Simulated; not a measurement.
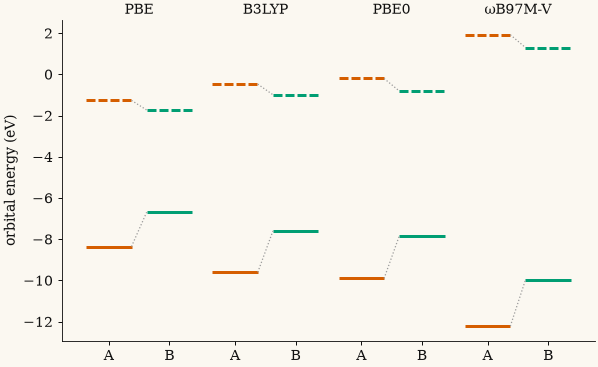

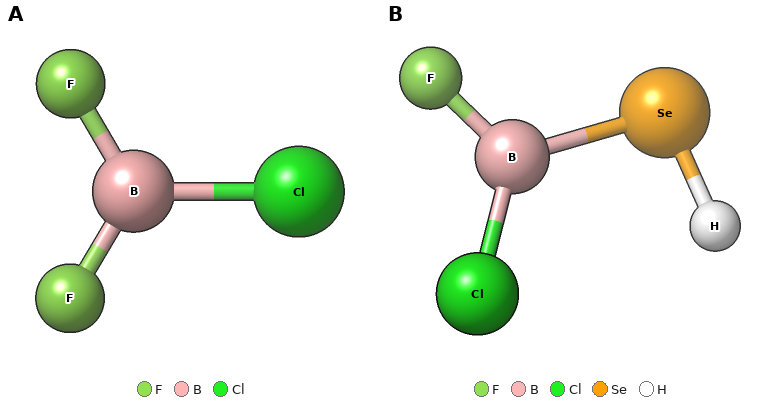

One change: A, BClF₂ (SMILES FB(F)Cl), becomes B, BHSeClF (SMILES FB(Cl)[SeH]). F on B is replaced by SeH. HOMO (solid) and LUMO (dashed) computed in def2-TZVPP at PBE0-D4/def2-TZVP geometries, both minima by their frequencies, gas phase. Empty levels above zero depend strongly on the basis.

**What does the change do to HOMO and LUMO?**

PBE: the HOMO rises by 1.67 eV, the LUMO falls by 0.47 eV, and the separation goes from 7.09 to 4.96 eV. B3LYP: the HOMO rises by 2.00 eV, the LUMO falls by 0.52 eV, and the separation goes from 9.13 to 6.61 eV. PBE0: the HOMO rises by 2.06 eV, the LUMO falls by 0.60 eV, and the separation goes from 9.71 to 7.05 eV. ωB97M-V: the HOMO rises by 2.25 eV, the LUMO falls by 0.62 eV, and the separation goes from 14.14 to 11.27 eV.

**Do the functionals agree on the effect?**

They agree on the direction for both levels; the HOMO shift lies between 1.67 and 2.25 eV and the LUMO shift between −0.62 and −0.47 eV, while the separations themselves differ by up to 7.1 eV between functionals.
